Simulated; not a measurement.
# 3 CH4 + 3 C2H6 in a periodic box: molecular dynamics

Aim: see how the packed molecules move, order and perhaps react. The start is relaxed first. Runs: 300 steps of 0.5 fs under a Langevin thermostat at 1000 K; 400 steps of 0.5 fs under a Langevin thermostat at 1000 K. The molecules were packed at random to 0.494 g/cm³.

Program: an electronic-structure code. Level of theory: DFT PBE+D3(BJ), plane waves, PAW, scalar-relativistic, no spin polarisation. These are calculated values, not measurements.

## 1. Starting point

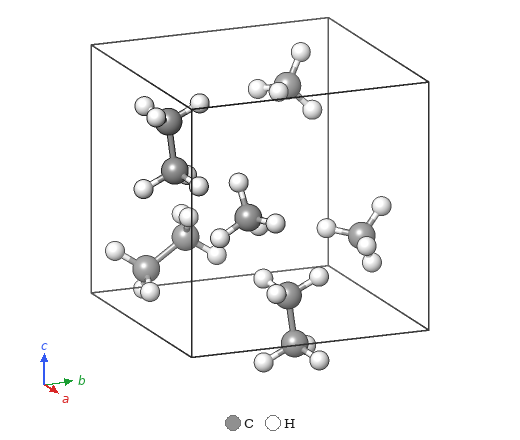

The starting structure, seen slightly off an axis (carbon grey, hydrogen white). Each atom of the cell is drawn once.

The coordinates stand in the first input below.

## 2. Relaxing the start

Input file input.yaml:

```yaml
accuracy: low
crystal:
  lattice:
    - [7.747311, 0.0, 0.0]
    - [0.0, 7.747311, 0.0]
    - [0.0, 0.0, 7.747311]
  atoms:
    - { symbol: C, position: [0.3765578, 0.9521859, 0.2069653] }
    - { symbol: H, position: [0.5123332, 0.9155476, 0.2046697] }
    - { symbol: H, position: [0.3415469, 1.0101462, 0.0836874] }
    - { symbol: H, position: [0.3548053, 1.045081, 0.3103091] }
    - { symbol: H, position: [0.2975457, 0.8379688, 0.2291949] }
    - { symbol: C, position: [0.6056149, 0.377438, 0.4026274] }
    - { symbol: H, position: [0.5617006, 0.3557955, 0.5344825] }
    - { symbol: H, position: [0.5139532, 0.4605358, 0.3357281] }
    - { symbol: H, position: [0.6148534, 0.2542042, 0.3354658] }
    - { symbol: H, position: [0.7319523, 0.4392167, 0.4048334] }
    - { symbol: C, position: [0.0606869, 0.7728652, 0.7494634] }
    - { symbol: H, position: [-0.0518765, 0.6957479, 0.7153309] }
    - { symbol: H, position: [0.0368362, 0.8393552, 0.8710891] }
    - { symbol: H, position: [0.0851158, 0.8674882, 0.6483085] }
    - { symbol: H, position: [0.172672, 0.6888693, 0.763125] }
    - { symbol: C, position: [0.0210352, 0.3604953, 0.1744257] }
    - { symbol: C, position: [0.0026621, 0.202752, 0.0582497] }
    - { symbol: H, position: [0.0694524, 0.471608, 0.1022587] }
    - { symbol: H, position: [-0.1029498, 0.3968452, 0.2310364] }
    - { symbol: H, position: [0.1108857, 0.3356601, 0.2802957] }
    - { symbol: H, position: [-0.0457552, 0.0916393, 0.1304168] }
    - { symbol: H, position: [-0.0871884, 0.2275872, -0.0476202] }
    - { symbol: H, position: [0.1266471, 0.1664021, 0.001639] }
    - { symbol: C, position: [0.6164438, 0.0365433, 0.8296336] }
    - { symbol: C, position: [0.6350896, 0.0555131, 0.6346724] }
    - { symbol: H, position: [0.6361138, 0.1599951, 0.8949871] }
    - { symbol: H, position: [0.4879738, -0.0103144, 0.8642481] }
    - { symbol: H, position: [0.7107488, -0.0547977, 0.8812256] }
    - { symbol: H, position: [0.6154195, -0.0679387, 0.5693189] }
    - { symbol: H, position: [0.5407846, 0.1468541, 0.5830804] }
    - { symbol: H, position: [0.7635596, 0.1023708, 0.6000579] }
    - { symbol: C, position: [0.5169651, 0.5822644, 1.0429247] }
    - { symbol: C, position: [0.5221967, 0.6082805, 0.8479549] }
    - { symbol: H, position: [0.5381734, 0.7038778, 1.1111795] }
    - { symbol: H, position: [0.392154, 0.5311161, 1.0842087] }
    - { symbol: H, position: [0.6165011, 0.4915747, 1.0849523] }
    - { symbol: H, position: [0.5009885, 0.4866671, 0.7797001] }
    - { symbol: H, position: [0.4226608, 0.6989702, 0.8059273] }
    - { symbol: H, position: [0.6470079, 0.6594288, 0.8066709] }
basis:
  ecutwfc: 420.0
kpoints:
  mp_grid: { grid: [1, 1, 1] }
hamiltonian:
  xc: pbe
  dispersion: d3bj
scf:
  occupations: { method: fermi_dirac, width: 0.05 }
  lower_state_search: "off"
relax:
  f_tol: 0.3
  max_steps: 15
  adjacent_minimum: "off"
output:
  write_density: true
  write_potential: true
  elf: true
  volumetric_format: npy
```

Launch:

```console
dft run input.yaml --threads 1 --pin off --max-ram 3072MiB --backend cpu --events-out ev --progress --plain --runs-dir out
```

Output, shortened:

```text
Warning: RAYON_NUM_THREADS=1 ignored (pool sized by the plan → 1); use --threads N
[...]
Pseudopotentials: kind: paw
Pseudopotential: C, paw, valence charge 4, recommended cutoff 420 eV (normal), C.paw
Pseudopotential: H, paw, valence charge 1, recommended cutoff 420 eV (normal), H.paw
Functional definition: PBE
[...]
Crystal: 39 atoms, lattice volume = 465.000 Å³
Basis set: ecut = 420 eV, 9045 PW (Γ), exchange–correlation on 108×108×108 points (8 copies of the dense FFT grid, shifted against one another)
Bands: 72, of which v1, the nominal top of the filled ones, is band 33 counted from 1 (32 counted from 0)
Symmetry: 1 space group operations
Space group: P1 (ITA 1), of the structure as read, at distance tolerance 7.7e-5 Å
k-points: 1
[...]
SCF iter   1: F=—  HF=-2744.198962 eV  |F-HF|=—  |Δ(HF+E_count)|=         —  Δρ=2.73e-3  dr2=7.18e-2  ethr=1.77e-3  ⟨swp⟩=6.0  Hψ=350  notcnv=0  defer=19
[...]
relax step   1: F+E_penalty+E_count = -2744.20360480 eV  Δ(F+E_penalty+E_count) = +0.000e0 eV  max|allowed force component| = 3.955e-1 eV/Å  Δτ_max = 0.0000 Å  (6 SCF iters, dr2 threshold 1.00e-4 eV, accepted)
[...]
relax step   2: F+E_penalty+E_count = -2744.46227948 eV  Δ(F+E_penalty+E_count) = -2.587e-1 eV  max|allowed force component| = 1.863e-1 eV/Å  Δτ_max = 0.1947 Å  (8 SCF iters, accepted)
NSCF: frozen V_eff on 1 k-points
[...]
```

## 3. The log goes on: start relaxed

Output, continued:

```text
WARN: The input density's exchange-correlation potential varies sharply where the density is thin. Do not read a vacuum level from v_tot or v_xc, or from such a field of the output density. On a cell that repeats whose density bears no net charge and no dipole along the vacuum's axis use v_es (v_loc + v_h of the components); under efield.dipole_correction with no amplitude use v_es + v_field, which holds any external_charges[].barrier, or the levels of the report's work_function block, which leave it out; under a non-zero efield.amplitude the vacuum is tilted and has no level; on a cell that repeats and bears such a dipole with no correction it is tilted too, and efield.dipole_correction with no amplitude gives each side of its ramp a level where efield: is served; in a cell that repeats whose density bears a net charge (total_charge, or a fill off its count) it is curved and has none; of a slab under crystal.periodic whose density bears no net charge use v_es, which has a level on each side, short of where the two are joined; of another it falls or rises all the way out and has none; of a slab beside external_charges read slab_vacuum_level instead, which it has where they leave it neutral. The grid or the basis barely resolves most such structure, and the values can differ between equally converged runs; as a rule a tighter scf.convergence.dr2_threshold does not remove it. Where the density itself ripples (under the LDA too) a higher basis.ecutwfc lessens it. The files hold the spikes' plane waves up to the density's cutoff. Files: v_tot and the like, and their columns of v_z.tsv (output.write_potential); v_xc and the like, and their columns of v_comp_z.tsv (output.write_potential_components); where files of the output density stand in their place, no point of their own thin density is over the threshold below, and this is of outcome.potential() and, of a run that writes arrays (npy), the arrays of these names. Measured: with its Gaussian average of σ = 0.25 Å subtracted twice, the exchange-correlation potential is over 0.1 eV at 4545 of the grid points where the equally averaged density (valence and model cores) is under 1e-3 e/Å³, and 2.13 eV at the most among them, at an averaged density of 2.0e-4 e/Å³. See output.write_potential in the manual, Limitations
SCF converged after 8 iterations
Free energy (F): -2744.462279 eV
Harris-Foulkes:  -2744.462279 eV  (|F-HF|=2.99e-9)
Internal energy: -2744.462279 eV  (E = F + TS)
E sigma→0 (E₀):  -2744.462279 eV
Fermi energy:    -1.705727 eV
--- Per-component energies (eV) ---
  E_band       = -560.565003
  E_kinetic    = 1243.443475
  E_local      = -3704.060597  (includes V_loc(G=0)·N_el)
  E_nonlocal   = 295.490504
  E_hartree    = 1288.281810
  E_xc         = -706.357453
  E_vxc        = -887.815442  (∫ρ·V_xc dr)
  E_paw        = -912.559461  (= ΣΔE_a)
  E_vpaw       = -84.147215  (= ΣTr[D̂ρ^β])
  E_aug_tail   = -0.041695  (compensation charges beyond the density's cutoff)
  E_ewald      = -247.471471
  E_disp       = -1.187392  (pairwise vdW)
  E_smearing   = -0.000000  (= −TS)
  E_closure    = 0.000000  (closes the sum)
  Σ components = -2744.462279   (vs F -2744.462279, Δ=0.00e0)
--- Forces (eV/Å), atoms counted from 1 ---
  atom   1  C     -0.01006390    -0.00488871     0.07250757
  atom   2  H      0.00312822     0.03222765     0.05583963
  atom   3  H     -0.01372492     0.02706214     0.03036732
  atom   4  H     -0.06332224     0.04292000     0.04273697
  atom   5  H     -0.00941213     0.00233673     0.05140906
  atom   6  C     -0.06458901    -0.01012951     0.03674222
  atom   7  H     -0.04198628    -0.01373377     0.10037649
  atom   8  H     -0.02188365     0.06952117     0.03797325
  atom   9  H     -0.01120870     0.06204741     0.00697628
  atom  10  H      0.02955460     0.11653812     0.01398993
  atom  11  C     -0.01670609    -0.00953755    -0.00188456
  atom  12  H     -0.05654315     0.00484285    -0.02681314
  atom  13  H     -0.01703864     0.02953264     0.03877480
  atom  14  H      0.00527802     0.03820191    -0.04494195
  atom  15  H      0.00364175    -0.03383579    -0.00487419
  atom  16  C     -0.01313068    -0.05686047    -0.03862893
  atom  17  C      0.04283633     0.09748086     0.00347151
  atom  18  H      0.05315466     0.05786965    -0.04759472
  atom  19  H     -0.00224516     0.03051065     0.00446518
  atom  20  H      0.06117139    -0.00140522     0.02990525
  atom  21  H     -0.01267578    -0.04730551     0.01963554
  atom  22  H     -0.02630443     0.01362715    -0.04230880
  atom  23  H      0.02617788    -0.01907040    -0.05309779
  atom  24  C      0.03458638    -0.02303895    -0.07135817
  atom  25  C      0.03434577     0.06654846     0.03521861
  atom  26  H     -0.00548880    -0.02378514    -0.02012492
  atom  27  H     -0.00729803    -0.03549909     0.05507926
  atom  28  H      0.00277935     0.00886013     0.08385291
  atom  29  H      0.06569611    -0.08653348     0.06667076
  atom  30  H     -0.01398338    -0.03921761    -0.05605088
  atom  31  H     -0.05000065    -0.06483085    -0.02358817
  atom  32  C      0.03902806    -0.02628213    -0.18631905
  atom  33  C     -0.03417344    -0.06260025     0.02286945
  atom  34  H      0.05311758     0.03245927     0.03106287
  atom  35  H     -0.01157988    -0.04795102    -0.01935146
  atom  36  H      0.01163221    -0.07648690    -0.07296222
  atom  37  H     -0.03231183    -0.00193705    -0.02401221
  atom  38  H      0.03341181    -0.00259841    -0.03934095
  atom  39  H      0.03612485    -0.04505670    -0.06672667
  max |Σ_I F_I| component: 5.39e-5 eV/Å
--- Band table (eV) ---
  k-point 0: bands = ["-15.8060", "-15.6803", "-15.5856", "-14.2018", "-14.1885", "-14.1436", "-12.2101", "-12.1515", "-12.0590", "-8.0635", "-8.0251", "-7.7044", "-7.6751", "-7.5882", "-7.3944", "-6.8482", "-6.8377", "-6.7297", "-6.6294", "-6.6083", "-6.5867", "-6.4808", "-6.4162", "-6.3607", "-6.0570", "-5.8238", "-5.7241", "-5.3000", "-5.2539", "-5.1264", "-5.0788", "-5.0012", "-4.9425", "1.5141", "3.0662", "3.3735", "3.5107", "3.6794", "3.7568", "3.9606", "4.2263", "4.4881", "4.7977", "4.9172", "5.0668", "5.2239", "5.4193", "5.4861", "5.5877", "5.7675", "5.9780", "6.0526", "6.3265", "6.4258", "6.6024", "6.8694", "6.9758", "7.1712", "7.2855", "7.4824", "7.5851", "7.7042", "7.8900", "8.0638", "8.1674", "8.3610", "8.4532", "8.5376", "8.6503", "8.9292", "8.9588", "9.1228"]
--- Relaxed structure (2 steps of the walk, 2 accepted, 0 SCFs on fresh bases) ---
  F+E_penalty+E_count = -2744.46227948 eV   max|allowed force component| = 1.863e-1 eV/Å
  atoms:
    - { symbol: C, position: [0.3717272284396134, 0.9599542547387953, 0.21621774525180204] }
    - { symbol: H, position: [0.5096532992322662, 0.9300136510282335, 0.21748354683756332] }
    - { symbol: H, position: [0.337725852743424, 1.0141326035677305, 0.09060624711645253] }
    - { symbol: H, position: [0.34362149047273516, 1.0537001348838384, 0.3177799280647141] }
    - { symbol: H, position: [0.2974833814594003, 0.8416058530189604, 0.23724339305525552] }
    - { symbol: C, position: [0.6017848571739859, 0.3935964847944053, 0.40231213307718194] }
    - { symbol: H, position: [0.5572168370072772, 0.37761842614055074, 0.5346022275668516] }
    - { symbol: H, position: [0.5105951511984375, 0.47441990430948555, 0.3323961663114085] }
    - { symbol: H, position: [0.6116404421519565, 0.2672666866061363, 0.33954038286689653] }
    - { symbol: H, position: [0.7287701570513041, 0.4545320639359779, 0.40493781581768656] }
    - { symbol: C, position: [0.057769676331612924, 0.7737073806796831, 0.7484177550507972] }
    - { symbol: H, position: [-0.05638282817617236, 0.6984984519809655, 0.7135429257052099] }
    - { symbol: H, position: [0.03516386486658467, 0.8403456715868827, 0.8707951741877227] }
    - { symbol: H, position: [0.08443675879290238, 0.8685250217411172, 0.6472810361907599] }
    - { symbol: H, position: [0.16830464426201105, 0.687260127732278, 0.7618363879994547] }
    - { symbol: C, position: [0.025272545810220634, 0.3616304670495105, 0.17188892061078784] }
    - { symbol: C, position: [0.004417792287336164, 0.20375371990266689, 0.056148630311564134] }
    - { symbol: H, position: [0.0743969862780982, 0.4729318154667001, 0.09948344755915547] }
    - { symbol: H, position: [-0.09859113080197617, 0.3991064813123911, 0.22806253012811864] }
    - { symbol: H, position: [0.11477489122991878, 0.3363689631478708, 0.2786693753607491] }
    - { symbol: H, position: [-0.04461836597782888, 0.09251476134877709, 0.12890899642581324] }
    - { symbol: H, position: [-0.0863657380105804, 0.22885504304697354, -0.04935042295010721] }
    - { symbol: H, position: [0.1278003225991971, 0.16604330254957875, -0.0016885193532661534] }
    - { symbol: C, position: [0.6184688939363271, 0.03147793071401022, 0.8347200940023625] }
    - { symbol: C, position: [0.6365745563033374, 0.0403421643940753, 0.6393564309882498] }
    - { symbol: H, position: [0.6339412459253749, 0.15904741282027754, 0.8945633351539035] }
    - { symbol: H, position: [0.4904816822846961, -0.016915276209207686, 0.8693678583981967] }
    - { symbol: H, position: [0.7146619347975685, -0.055121074407310365, 0.8917971279503276] }
    - { symbol: H, position: [0.6232512604783448, -0.08657906230270074, 0.5779250599088114] }
    - { symbol: H, position: [0.5352732138264421, 0.12248431898122761, 0.5857772725301235] }
    - { symbol: H, position: [0.761431934997169, 0.095955200877592, 0.600701827530216] }
    - { symbol: C, position: [0.521243847683032, 0.5735661896794161, 1.0349167662345946] }
    - { symbol: C, position: [0.5238143489090933, 0.603283645716388, 0.8408255477511047] }
    - { symbol: H, position: [0.5474606457151939, 0.6929165405000809, 1.1052957945958781] }
    - { symbol: H, position: [0.3951553047789876, 0.5259628914654432, 1.0787349036751748] }
    - { symbol: H, position: [0.6193208830515388, 0.4796737461256857, 1.073535274010619] }
    - { symbol: H, position: [0.49743419839229513, 0.48320487600798256, 0.7711302669181994] }
    - { symbol: H, position: [0.4268794339175156, 0.6985533249395461, 0.8019338957707157] }
    - { symbol: H, position: [0.6498762985813608, 0.651605800127986, 0.7990274213889516] }
```

Run time: 8.7 s. Hardware: 1 thread of Arm Neoverse V1, shared host; peak memory 0.42 GiB.

The steps of the relaxation:

| step | energy from step 1 (eV/cell) | largest force component (eV/Å) |
| --- | --- | --- |
| 1 | 0.0000 | 0.3955 |
| 2 | -0.2587 | 0.1863 |

Step 1 is the start.

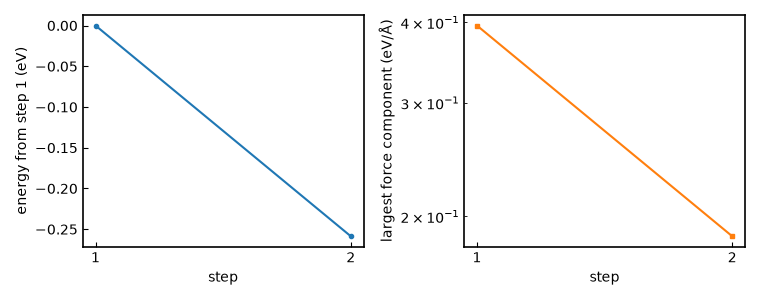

How energy and force went from step to step.

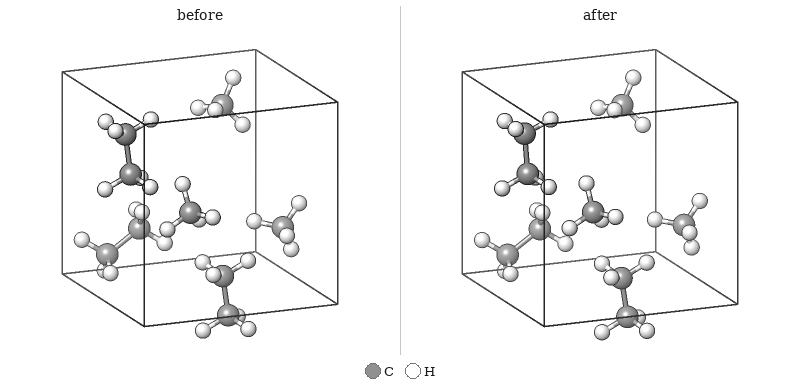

The structure before (left) and after (right), drawn at the same scale. Each atom of the cell is drawn once.

The atom that moved most is H30, by 0.19 Å.

(Continued in part 2 of 3.)
